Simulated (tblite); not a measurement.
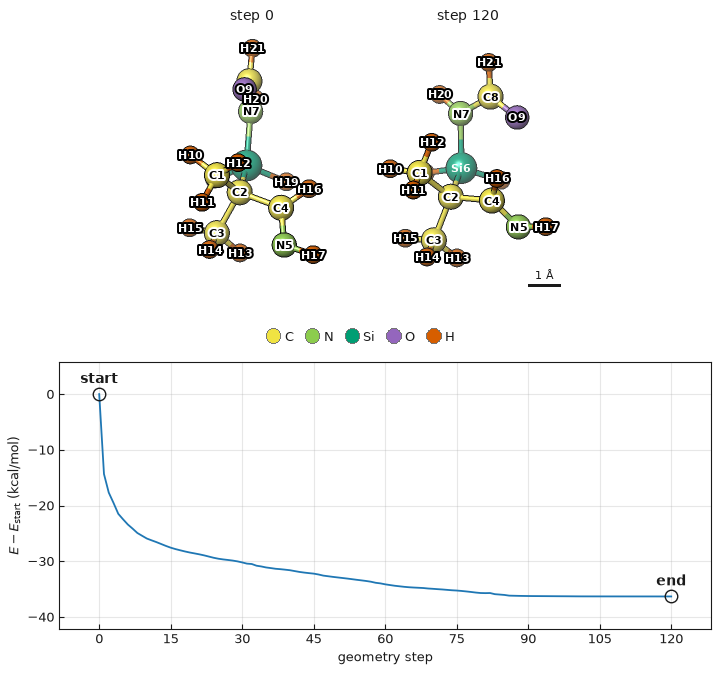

First and last geometry of a relaxation of C$_{5}$H$_{12}$N$_{2}$OSi, with the history of the run. Style: ball-and-stick. Shown from a free direction.

Method: GFN2-xTB geometry optimisation, gas phase (tblite). 

What do the curves and the structures tell?

It converged. The O atom moves most after the best rigid fit: 2.12 Å. By element the largest moves are O 2.12 Å, H 1.45 Å, N 1.06 Å, C 0.95 Å, Si 0.12 Å. Some distances before and after: C–Si 1.773 → 1.925 Å, C–N 1.418 → 1.341 Å, H–N 1.077 → 1.006 Å, C–C 1.467 → 1.529 Å. Among the angles between lasting bonds that change: C–Si–N 125.2° → 111.1°, C–C–Si 123.9° → 111.4°, H–Si–H 102.8° → 114.3°. Among other motions, groups turn about C–C by about 70°, N–Si by about 60°, C–C by about 30°. After 120 geometry steps the energy has fallen by 36.3 kcal/mol.

```csv
step,"E − E(0), kcal/mol"
0,0.00
1,-14.35
2,-17.67
3,-19.53
4,-21.49
5,-22.47
6,-23.41
7,-24.14
8,-24.93
9,-25.43
10,-25.93
16,-27.82
22,-28.95
27,-29.78
33,-30.81
39,-31.52
45,-32.23
51,-33.01
56,-33.55
62,-34.41
68,-34.81
74,-35.22
79,-35.63
85,-36.05
91,-36.26
97,-36.29
103,-36.32
108,-36.32
114,-36.32
120,-36.33
```

The GFN2-xTB geometry optimisation behind this (21 atoms in its input) took 1.2 s on one thread of Arm Neoverse V1, with a peak memory of 0.17 GiB. The host was shared with other jobs, which can slow a run.
